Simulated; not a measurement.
## CH$_{5}$FS$_{2}$Si: molecular dynamics (part 1 of 3)

- system: CH$_{5}$FS$_{2}$Si
- method: RKS PBE/def2-SVP

It belongs to a series of runs on one base structure; here: dynamics from the highest image of the converged band. Figures and captions count atoms from 1; the log counts them from 0 in places.

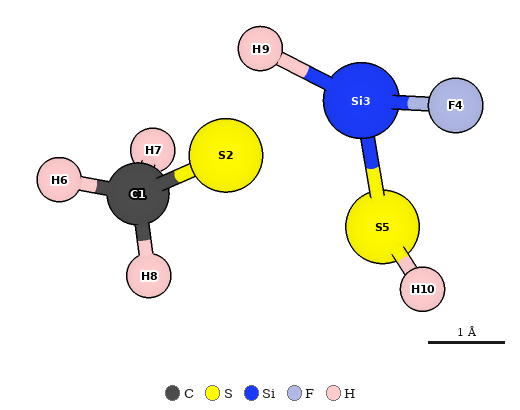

Figure 1. The structure as given in the input (ball-and-stick view, seen at a tilt; atoms are numbered from 1 in the order of the input). Bond lengths as drawn: C–H 1.11 Å, C–S 1.83 Å, F–Si 1.65 Å, H–S 1.37 Å, H–Si 1.64 Å and S–Si 2.17 Å.

Input:
```yaml
crystal:
  periodic: [false, false, false]
  atoms:
    - { symbol: C, position_ang: [-1.179614, 0.236257, 1.104869] }
    - { symbol: S, position_ang: [0.58326, -0.176961, 1.346658] }
    - { symbol: Si, position_ang: [1.270084, 0.461123, -0.930797] }
    - { symbol: F, position_ang: [2.681946, -0.391036, -0.960205] }
    - { symbol: S, position_ang: [-0.112586, -0.567902, -2.254958] }
    - { symbol: H, position_ang: [-1.599238, 0.604061, 2.059848] }
    - { symbol: H, position_ang: [-1.294313, 1.022968, 0.326601] }
    - { symbol: H, position_ang: [-1.726266, -0.6642, 0.76806] }
    - { symbol: H, position_ang: [1.077532, 1.230842, 0.500082] }
    - { symbol: H, position_ang: [0.382395, -1.806453, -1.957058] }
basis:
  gaussian: { orbitals: def2-SVP }
hamiltonian:
  xc: pbe
md:
  timestep: 0.5
  n_steps: 200
  ensemble: nve
  temperature: 300.0
  initial_velocities: maxwell_boltzmann
  seed: 4307
```

Run on 2 threads of Arm Neoverse V1, 24 GiB of memory available, shared host.

Run as:
```bash
dft run input.yaml --threads 2 --pin off --max-ram 3072MiB --backend cpu --events-out ev --progress --plain --runs-dir out
```

The program's output:
```
Engine: dft, aarch64-unknown-linux-gnu
Functional definition: PBE
  parameter kappa = 0.804
  parameter beta = 0.06672455060314922
  exchange = pbe_x(kappa = kappa, mu = beta*pi^2/3)
  correlation = pbe_c(beta = beta)
1202 factors; their error is unknown
mean field evaluation 1: about -33348.5979 eV, gradient 5.3e1 eV
mean field evaluation 2: about -33334.4097 eV, gradient 9.6e1 eV
mean field evaluation 4: about -33354.7787 eV, gradient 7.2e0 eV
mean field evaluation 8: about -33354.9043 eV, gradient 2.6e-1 eV
mean field evaluation 16: about -33354.8203 eV, gradient 8.5e-4 eV
mean field -33354.82032307 eV, -1225.7670381634 hartree, gradient 7.0e-5 eV, S^2 0.000000; 0 other end points of the search recorded, 0 dependent functions left out
the calculation of the forces begins
reference -33354.82035639 eV, -1225.7670393880 hartree; 33, 33 occupied and 74, 74 virtual orbitals, 1202 factors
md step     0: t =     0.00 fs  T =   300.0 K  F+E_penalty+E_count = -33354.82032307 eV  E_kin = 0.310224 eV  conserved = -33354.51009907 eV  (30 SCF iters)
these checks for a lower state are left out or cut short: starts, cluster_reference, orbital_swaps, neighbouring_geometries, increment
1202 factors; their error is unknown
mean field -33354.81764640 eV, -1225.7669397979 hartree, gradient 1.2e-5 eV, S^2 0.000000; 0 other end points of the search recorded, 0 dependent functions left out
the calculation of the forces begins
reference -33354.81767970 eV, -1225.7669410214 hartree; 33, 33 occupied and 74, 74 virtual orbitals, 1202 factors
md step     1: t =     0.50 fs  T =   297.4 K  F+E_penalty+E_count = -33354.81764640 eV  E_kin = 0.307565 eV  conserved = -33354.51008100 eV  (31 SCF iters)
[... from here on the SCF iterations and repeated set-up lines of each step are left out, up to the last step ...]
md step     2: t =     1.00 fs  T =   290.0 K  F+E_penalty+E_count = -33354.80985839 eV  E_kin = 0.299835 eV  conserved = -33354.51002307 eV  (31 SCF iters)
md step     3: t =     1.50 fs  T =   278.5 K  F+E_penalty+E_count = -33354.79788653 eV  E_kin = 0.287949 eV  conserved = -33354.50993721 eV  (30 SCF iters)
md step     4: t =     2.00 fs  T =   264.2 K  F+E_penalty+E_count = -33354.78309418 eV  E_kin = 0.273251 eV  conserved = -33354.50984276 eV  (30 SCF iters)
md step     5: t =     2.50 fs  T =   248.7 K  F+E_penalty+E_count = -33354.76697834 eV  E_kin = 0.257218 eV  conserved = -33354.50976016 eV  (31 SCF iters)
md step     6: t =     3.00 fs  T =   233.2 K  F+E_penalty+E_count = -33354.75085204 eV  E_kin = 0.241148 eV  conserved = -33354.50970398 eV  (31 SCF iters)
md step     7: t =     3.50 fs  T =   218.5 K  F+E_penalty+E_count = -33354.73561665 eV  E_kin = 0.225938 eV  conserved = -33354.50967847 eV  (31 SCF iters)
md step     8: t =     4.00 fs  T =   205.0 K  F+E_penalty+E_count = -33354.72169291 eV  E_kin = 0.212015 eV  conserved = -33354.50967762 eV  (31 SCF iters)
md step     9: t =     4.50 fs  T =   192.9 K  F+E_penalty+E_count = -33354.70911243 eV  E_kin = 0.199424 eV  conserved = -33354.50968869 eV  (31 SCF iters)
md step    10: t =     5.00 fs  T =   181.8 K  F+E_penalty+E_count = -33354.69771168 eV  E_kin = 0.188013 eV  conserved = -33354.50969836 eV  (31 SCF iters)
md step    11: t =     5.50 fs  T =   171.8 K  F+E_penalty+E_count = -33354.68734021 eV  E_kin = 0.177643 eV  conserved = -33354.50969727 eV  (31 SCF iters)
md step    12: t =     6.00 fs  T =   162.8 K  F+E_penalty+E_count = -33354.67801019 eV  E_kin = 0.168328 eV  conserved = -33354.50968226 eV  (31 SCF iters)
md step    13: t =     6.50 fs  T =   155.0 K  F+E_penalty+E_count = -33354.66995059 eV  E_kin = 0.160295 eV  conserved = -33354.50965607 eV  (31 SCF iters)
md step    14: t =     7.00 fs  T =   148.9 K  F+E_penalty+E_count = -33354.66356820 eV  E_kin = 0.153943 eV  conserved = -33354.50962532 eV  (32 SCF iters)
md step    15: t =     7.50 fs  T =   144.8 K  F+E_penalty+E_count = -33354.65934386 eV  E_kin = 0.149745 eV  conserved = -33354.50959880 eV  (32 SCF iters)
md step    16: t =     8.00 fs  T =   143.2 K  F+E_penalty+E_count = -33354.65769679 eV  E_kin = 0.148112 eV  conserved = -33354.50958462 eV  (32 SCF iters)
md step    17: t =     8.50 fs  T =   144.3 K  F+E_penalty+E_count = -33354.65885184 eV  E_kin = 0.149262 eV  conserved = -33354.50958950 eV  (32 SCF iters)
md step    18: t =     9.00 fs  T =   148.1 K  F+E_penalty+E_count = -33354.66273165 eV  E_kin = 0.153114 eV  conserved = -33354.50961717 eV  (32 SCF iters)
md step    19: t =     9.50 fs  T =   154.0 K  F+E_penalty+E_count = -33354.66889620 eV  E_kin = 0.159229 eV  conserved = -33354.50966750 eV  (31 SCF iters)
md step    20: t =    10.00 fs  T =   161.3 K  F+E_penalty+E_count = -33354.67654620 eV  E_kin = 0.166811 eV  conserved = -33354.50973564 eV  (32 SCF iters)
md step    21: t =    10.50 fs  T =   169.0 K  F+E_penalty+E_count = -33354.68460204 eV  E_kin = 0.174790 eV  conserved = -33354.50981217 eV  (32 SCF iters)
md step    22: t =    11.00 fs  T =   176.0 K  F+E_penalty+E_count = -33354.69185523 eV  E_kin = 0.181971 eV  conserved = -33354.50988429 eV  (32 SCF iters)
md step    23: t =    11.50 fs  T =   181.1 K  F+E_penalty+E_count = -33354.69716864 eV  E_kin = 0.187229 eV  conserved = -33354.50993951 eV  (32 SCF iters)
md step    24: t =    12.00 fs  T =   183.5 K  F+E_penalty+E_count = -33354.69967598 eV  E_kin = 0.189708 eV  conserved = -33354.50996801 eV  (32 SCF iters)
md step    25: t =    12.50 fs  T =   182.7 K  F+E_penalty+E_count = -33354.69892922 eV  E_kin = 0.188962 eV  conserved = -33354.50996688 eV  (32 SCF iters)
md step    26: t =    13.00 fs  T =   178.9 K  F+E_penalty+E_count = -33354.69494702 eV  E_kin = 0.185007 eV  conserved = -33354.50993979 eV  (31 SCF iters)
md step    27: t =    13.50 fs  T =   172.4 K  F+E_penalty+E_count = -33354.68815952 eV  E_kin = 0.178265 eV  conserved = -33354.50989485 eV  (32 SCF iters)
md step    28: t =    14.00 fs  T =   163.9 K  F+E_penalty+E_count = -33354.67928037 eV  E_kin = 0.169438 eV  conserved = -33354.50984205 eV  (31 SCF iters)
md step    29: t =    14.50 fs  T =   154.1 K  F+E_penalty+E_count = -33354.66915458 eV  E_kin = 0.159365 eV  conserved = -33354.50978944 eV  (33 SCF iters)
md step    30: t =    15.00 fs  T =   144.0 K  F+E_penalty+E_count = -33354.65862956 eV  E_kin = 0.148887 eV  conserved = -33354.50974227 eV  (33 SCF iters)
md step    31: t =    15.50 fs  T =   134.2 K  F+E_penalty+E_count = -33354.64846713 eV  E_kin = 0.138764 eV  conserved = -33354.50970353 eV  (32 SCF iters)
md step    32: t =    16.00 fs  T =   125.3 K  F+E_penalty+E_count = -33354.63929282 eV  E_kin = 0.129618 eV  conserved = -33354.50967507 eV  (32 SCF iters)
md step    33: t =    16.50 fs  T =   117.9 K  F+E_penalty+E_count = -33354.63156922 eV  E_kin = 0.121913 eV  conserved = -33354.50965662 eV  (32 SCF iters)
md step    34: t =    17.00 fs  T =   112.1 K  F+E_penalty+E_count = -33354.62559268 eV  E_kin = 0.115944 eV  conserved = -33354.50964830 eV  (32 SCF iters)
md step    35: t =    17.50 fs  T =   108.2 K  F+E_penalty+E_count = -33354.62150285 eV  E_kin = 0.111855 eV  conserved = -33354.50964773 eV  (31 SCF iters)
md step    36: t =    18.00 fs  T =   106.0 K  F+E_penalty+E_count = -33354.61931268 eV  E_kin = 0.109660 eV  conserved = -33354.50965291 eV  (33 SCF iters)
md step    37: t =    18.50 fs  T =   105.7 K  F+E_penalty+E_count = -33354.61894030 eV  E_kin = 0.109278 eV  conserved = -33354.50966224 eV  (32 SCF iters)
md step    38: t =    19.00 fs  T =   106.9 K  F+E_penalty+E_count = -33354.62023296 eV  E_kin = 0.110558 eV  conserved = -33354.50967542 eV  (32 SCF iters)
md step    39: t =    19.50 fs  T =   109.5 K  F+E_penalty+E_count = -33354.62297219 eV  E_kin = 0.113279 eV  conserved = -33354.50969332 eV  (32 SCF iters)
md step    40: t =    20.00 fs  T =   113.3 K  F+E_penalty+E_count = -33354.62686231 eV  E_kin = 0.117145 eV  conserved = -33354.50971700 eV  (32 SCF iters)
md step    41: t =    20.50 fs  T =   117.8 K  F+E_penalty+E_count = -33354.63151679 eV  E_kin = 0.121770 eV  conserved = -33354.50974629 eV  (32 SCF iters)
md step    42: t =    21.00 fs  T =   122.5 K  F+E_penalty+E_count = -33354.63646327 eV  E_kin = 0.126684 eV  conserved = -33354.50977903 eV  (32 SCF iters)
md step    43: t =    21.50 fs  T =   127.0 K  F+E_penalty+E_count = -33354.64118173 eV  E_kin = 0.131371 eV  conserved = -33354.50981056 eV  (32 SCF iters)
md step    44: t =    22.00 fs  T =   130.9 K  F+E_penalty+E_count = -33354.64517606 eV  E_kin = 0.135341 eV  conserved = -33354.50983555 eV  (32 SCF iters)
md step    45: t =    22.50 fs  T =   133.6 K  F+E_penalty+E_count = -33354.64805434 eV  E_kin = 0.138204 eV  conserved = -33354.50985055 eV  (32 SCF iters)
md step    46: t =    23.00 fs  T =   135.1 K  F+E_penalty+E_count = -33354.64958015 eV  E_kin = 0.139724 eV  conserved = -33354.50985584 eV  (31 SCF iters)
md step    47: t =    23.50 fs  T =   135.2 K  F+E_penalty+E_count = -33354.64966512 eV  E_kin = 0.139809 eV  conserved = -33354.50985604 eV  (31 SCF iters)
md step    48: t =    24.00 fs  T =   133.9 K  F+E_penalty+E_count = -33354.64830112 eV  E_kin = 0.138444 eV  conserved = -33354.50985686 eV  (31 SCF iters)
md step    49: t =    24.50 fs  T =   131.1 K  F+E_penalty+E_count = -33354.64547476 eV  E_kin = 0.135613 eV  conserved = -33354.50986159 eV  (31 SCF iters)
md step    50: t =    25.00 fs  T =   126.9 K  F+E_penalty+E_count = -33354.64112227 eV  E_kin = 0.131255 eV  conserved = -33354.50986704 eV  (32 SCF iters)
md step    51: t =    25.50 fs  T =   121.2 K  F+E_penalty+E_count = -33354.63517286 eV  E_kin = 0.125307 eV  conserved = -33354.50986549 eV  (32 SCF iters)
md step    52: t =    26.00 fs  T =   113.9 K  F+E_penalty+E_count = -33354.62766914 eV  E_kin = 0.117822 eV  conserved = -33354.50984732 eV  (33 SCF iters)
md step    53: t =    26.50 fs  T =   105.5 K  F+E_penalty+E_count = -33354.61891178 eV  E_kin = 0.109105 eV  conserved = -33354.50980652 eV  (32 SCF iters)
md step    54: t =    27.00 fs  T =    96.5 K  F+E_penalty+E_count = -33354.60954918 eV  E_kin = 0.099805 eV  conserved = -33354.50974450 eV  (32 SCF iters)
md step    55: t =    27.50 fs  T =    87.9 K  F+E_penalty+E_count = -33354.60055618 eV  E_kin = 0.090886 eV  conserved = -33354.50967057 eV  (32 SCF iters)
md step    56: t =    28.00 fs  T =    80.7 K  F+E_penalty+E_count = -33354.59309314 eV  E_kin = 0.083495 eV  conserved = -33354.50959824 eV  (32 SCF iters)
md step    57: t =    28.50 fs  T =    76.2 K  F+E_penalty+E_count = -33354.58829087 eV  E_kin = 0.078749 eV  conserved = -33354.50954224 eV  (31 SCF iters)
md step    58: t =    29.00 fs  T =    75.0 K  F+E_penalty+E_count = -33354.58702681 eV  E_kin = 0.077514 eV  conserved = -33354.50951287 eV  (31 SCF iters)
md step    59: t =    29.50 fs  T =    77.6 K  F+E_penalty+E_count = -33354.58976539 eV  E_kin = 0.080252 eV  conserved = -33354.50951328 eV  (31 SCF iters)
md step    60: t =    30.00 fs  T =    84.1 K  F+E_penalty+E_count = -33354.59650397 eV  E_kin = 0.086964 eV  conserved = -33354.50954006 eV  (30 SCF iters)
md step    61: t =    30.50 fs  T =    94.0 K  F+E_penalty+E_count = -33354.60682423 eV  E_kin = 0.097239 eV  conserved = -33354.50958494 eV  (31 SCF iters)
md step    62: t =    31.00 fs  T =   106.7 K  F+E_penalty+E_count = -33354.62001894 eV  E_kin = 0.110381 eV  conserved = -33354.50963806 eV  (31 SCF iters)
md step    63: t =    31.50 fs  T =   121.4 K  F+E_penalty+E_count = -33354.63524668 eV  E_kin = 0.125556 eV  conserved = -33354.50969041 eV  (31 SCF iters)
md step    64: t =    32.00 fs  T =   137.3 K  F+E_penalty+E_count = -33354.65167581 eV  E_kin = 0.141941 eV  conserved = -33354.50973513 eV  (31 SCF iters)
md step    65: t =    32.50 fs  T =   153.6 K  F+E_penalty+E_count = -33354.66859659 eV  E_kin = 0.158829 eV  conserved = -33354.50976756 eV  (31 SCF iters)
md step    66: t =    33.00 fs  T =   169.9 K  F+E_penalty+E_count = -33354.68549648 eV  E_kin = 0.175711 eV  conserved = -33354.50978543 eV  (30 SCF iters)
md step    67: t =    33.50 fs  T =   186.0 K  F+E_penalty+E_count = -33354.70209577 eV  E_kin = 0.192307 eV  conserved = -33354.50978920 eV  (31 SCF iters)
md step    68: t =    34.00 fs  T =   201.7 K  F+E_penalty+E_count = -33354.71833638 eV  E_kin = 0.208553 eV  conserved = -33354.50978313 eV  (31 SCF iters)
md step    69: t =    34.50 fs  T =   217.1 K  F+E_penalty+E_count = -33354.73431417 eV  E_kin = 0.224540 eV  conserved = -33354.50977451 eV  (30 SCF iters)
md step    70: t =    35.00 fs  T =   232.5 K  F+E_penalty+E_count = -33354.75016288 eV  E_kin = 0.240392 eV  conserved = -33354.50977094 eV  (30 SCF iters)
md step    71: t =    35.50 fs  T =   247.7 K  F+E_penalty+E_count = -33354.76592867 eV  E_kin = 0.256150 eV  conserved = -33354.50977899 eV  (30 SCF iters)
md step    72: t =    36.00 fs  T =   262.7 K  F+E_penalty+E_count = -33354.78148362 eV  E_kin = 0.271686 eV  conserved = -33354.50979763 eV  (31 SCF iters)
md step    73: t =    36.50 fs  T =   277.3 K  F+E_penalty+E_count = -33354.79653877 eV  E_kin = 0.286719 eV  conserved = -33354.50981942 eV  (31 SCF iters)
md step    74: t =    37.00 fs  T =   291.0 K  F+E_penalty+E_count = -33354.81076031 eV  E_kin = 0.300927 eV  conserved = -33354.50983285 eV  (31 SCF iters)
md step    75: t =    37.50 fs  T =   303.8 K  F+E_penalty+E_count = -33354.82395286 eV  E_kin = 0.314128 eV  conserved = -33354.50982487 eV  (31 SCF iters)
md step    76: t =    38.00 fs  T =   315.7 K  F+E_penalty+E_count = -33354.83625128 eV  E_kin = 0.326463 eV  conserved = -33354.50978845 eV  (31 SCF iters)
md step    77: t =    38.50 fs  T =   327.4 K  F+E_penalty+E_count = -33354.84824670 eV  E_kin = 0.338526 eV  conserved = -33354.50972089 eV  (31 SCF iters)
md step    78: t =    39.00 fs  T =   339.8 K  F+E_penalty+E_count = -33354.86102472 eV  E_kin = 0.351398 eV  conserved = -33354.50962631 eV  (30 SCF iters)
md step    79: t =    39.50 fs  T =   354.5 K  F+E_penalty+E_count = -33354.87610188 eV  E_kin = 0.366588 eV  conserved = -33354.50951410 eV  (31 SCF iters)
md step    80: t =    40.00 fs  T =   373.2 K  F+E_penalty+E_count = -33354.89527913 eV  E_kin = 0.385882 eV  conserved = -33354.50939705 eV  (31 SCF iters)
md step    81: t =    40.50 fs  T =   397.6 K  F+E_penalty+E_count = -33354.92043886 eV  E_kin = 0.411149 eV  conserved = -33354.50928972 eV  (30 SCF iters)
md step    82: t =    41.00 fs  T =   429.5 K  F+E_penalty+E_count = -33354.95331770 eV  E_kin = 0.444112 eV  conserved = -33354.50920596 eV  (30 SCF iters)
md step    83: t =    41.50 fs  T =   470.1 K  F+E_penalty+E_count = -33354.99529440 eV  E_kin = 0.486138 eV  conserved = -33354.50915596 eV  (29 SCF iters)
md step    84: t =    42.00 fs  T =   520.4 K  F+E_penalty+E_count = -33355.04723574 eV  E_kin = 0.538092 eV  conserved = -33354.50914325 eV  (30 SCF iters)
md step    85: t =    42.50 fs  T =   580.5 K  F+E_penalty+E_count = -33355.10943997 eV  E_kin = 0.600273 eV  conserved = -33354.50916680 eV  (29 SCF iters)
md step    86: t =    43.00 fs  T =   650.3 K  F+E_penalty+E_count = -33355.18168196 eV  E_kin = 0.672464 eV  conserved = -33354.50921820 eV  (29 SCF iters)
md step    87: t =    43.50 fs  T =   729.2 K  F+E_penalty+E_count = -33355.26335323 eV  E_kin = 0.754065 eV  conserved = -33354.50928777 eV  (30 SCF iters)
md step    88: t =    44.00 fs  T =   816.4 K  F+E_penalty+E_count = -33355.35362996 eV  E_kin = 0.844263 eV  conserved = -33354.50936670 eV  (30 SCF iters)
md step    89: t =    44.50 fs  T =   911.1 K  F+E_penalty+E_count = -33355.45160368 eV  E_kin = 0.942148 eV  conserved = -33354.50945582 eV  (30 SCF iters)
md step    90: t =    45.00 fs  T =  1012.2 K  F+E_penalty+E_count = -33355.55629208 eV  E_kin = 1.046728 eV  conserved = -33354.50956376 eV  (29 SCF iters)
md step    91: t =    45.50 fs  T =  1118.7 K  F+E_penalty+E_count = -33355.66651863 eV  E_kin = 1.156814 eV  conserved = -33354.50970464 eV  (29 SCF iters)
md step    92: t =    46.00 fs  T =  1228.9 K  F+E_penalty+E_count = -33355.78070418 eV  E_kin = 1.270813 eV  conserved = -33354.50989088 eV  (29 SCF iters)
md step    93: t =    46.50 fs  T =  1340.9 K  F+E_penalty+E_count = -33355.89668037 eV  E_kin = 1.386557 eV  conserved = -33354.51012324 eV  (28 SCF iters)
md step    94: t =    47.00 fs  T =  1451.8 K  F+E_penalty+E_count = -33356.01165385 eV  E_kin = 1.501265 eV  conserved = -33354.51038878 eV  (28 SCF iters)
md step    95: t =    47.50 fs  T =  1558.6 K  F+E_penalty+E_count = -33356.12237547 eV  E_kin = 1.611713 eV  conserved = -33354.51066238 eV  (28 SCF iters)
md step    96: t =    48.00 fs  T =  1658.1 K  F+E_penalty+E_count = -33356.22548068 eV  E_kin = 1.714565 eV  conserved = -33354.51091539 eV  (28 SCF iters)
md step    97: t =    48.50 fs  T =  1747.2 K  F+E_penalty+E_count = -33356.31788354 eV  E_kin = 1.806758 eV  conserved = -33354.51112576 eV  (28 SCF iters)
md step    98: t =    49.00 fs  T =  1823.7 K  F+E_penalty+E_count = -33356.39709243 eV  E_kin = 1.885811 eV  conserved = -33354.51128191 eV  (28 SCF iters)
md step    99: t =    49.50 fs  T =  1885.7 K  F+E_penalty+E_count = -33356.46137899 eV  E_kin = 1.949997 eV  conserved = -33354.51138237 eV  (29 SCF iters)
md step   100: t =    50.00 fs  T =  1932.5 K  F+E_penalty+E_count = -33356.50980042 eV  E_kin = 1.998369 eV  conserved = -33354.51143186 eV  (29 SCF iters)
md step   101: t =    50.50 fs  T =  1963.8 K  F+E_penalty+E_count = -33356.54212514 eV  E_kin = 2.030687 eV  conserved = -33354.51143817 eV  (29 SCF iters)
md step   102: t =    51.00 fs  T =  1979.8 K  F+E_penalty+E_count = -33356.55871227 eV  E_kin = 2.047302 eV  conserved = -33354.51141005 eV  (28 SCF iters)
md step   103: t =    51.50 fs  T =  1981.5 K  F+E_penalty+E_count = -33356.56038532 eV  E_kin = 2.049031 eV  conserved = -33354.51135389 eV  (29 SCF iters)
md step   104: t =    52.00 fs  T =  1969.9 K  F+E_penalty+E_count = -33356.54833103 eV  E_kin = 2.037055 eV  conserved = -33354.51127599 eV  (29 SCF iters)
md step   105: t =    52.50 fs  T =  1946.5 K  F+E_penalty+E_count = -33356.52401085 eV  E_kin = 2.012829 eV  conserved = -33354.51118209 eV  (29 SCF iters)
md step   106: t =    53.00 fs  T =  1912.8 K  F+E_penalty+E_count = -33356.48907545 eV  E_kin = 1.977997 eV  conserved = -33354.51107890 eV  (29 SCF iters)
```

Cost: the PBE/def2-SVP dynamics run behind this (10 atoms in its input) took 6.7 min on 2 threads of Arm Neoverse V1. The machine was shared with other jobs. The program was a development build.
